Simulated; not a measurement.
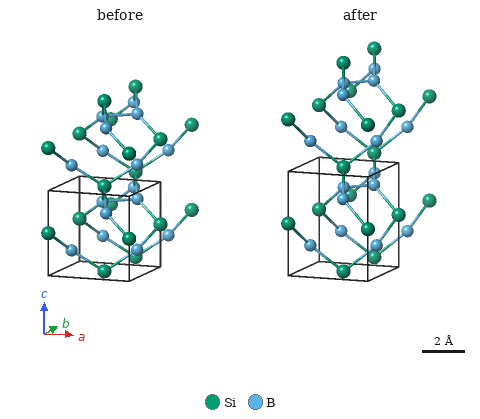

The structure of crystalline SiB2 (a generated structure, set up in P-4n2) (coarse preliminary run) before (left) and after (right) a relaxation, at one scale.

Style: ball-and-stick. Shown: the cell of the calculation, repeated 1 × 2 × 2 with one cell outlined, slightly off an axis.

The calculation used DFT PBE, scalar-relativistic, plane waves, PAW. Set-up: plane-wave cutoff 420 eV; k-point mesh 4 × 4 × 4; occupations gaussian; smearing width 0.1 eV; no spin polarisation; cell and atoms relaxed; force threshold 0.04 eV/Å; at most 70 steps.

Summarise the run.

The energy falls by 2.204 eV per cell of the calculation in 7 accepted moves (9 points after the start). The largest force component goes from 2.3 to 0.012 eV/Å. Pressure: 22.24 GPa at the start and 0.06 GPa at the end. At 2 points the geometry stayed and the basis and grid were re-selected for the new cell (energy shift of 51.7 meV per cell of the calculation at most each time). The largest moves relative to the cell, 0.10 Å, are those of B atoms. Si stays in place. The volume changes by +18.7 %, with a = b 4.139 → 4.074 Å (−1.6 %), c 4.127 → 5.056 Å (+22.5 %). Some distances before and after: B–B 1.813 → 1.578 Å, B–Si 1.875 → 2.024 Å. Among the angles between lasting bonds that change: B–Si–B 113.2° → 102.7°, B–Si–B 107.6° → 112.9°, Si–B–Si 145.5° → 142.4°. The space group stays P-4n2 (No. 118). Cost: 26 s on 1 thread of Arm Neoverse V1, on a shared host, peak memory 0.34 GiB.

Limits of the set-up: the k-point mesh may be coarse for a cell with partly filled bands.
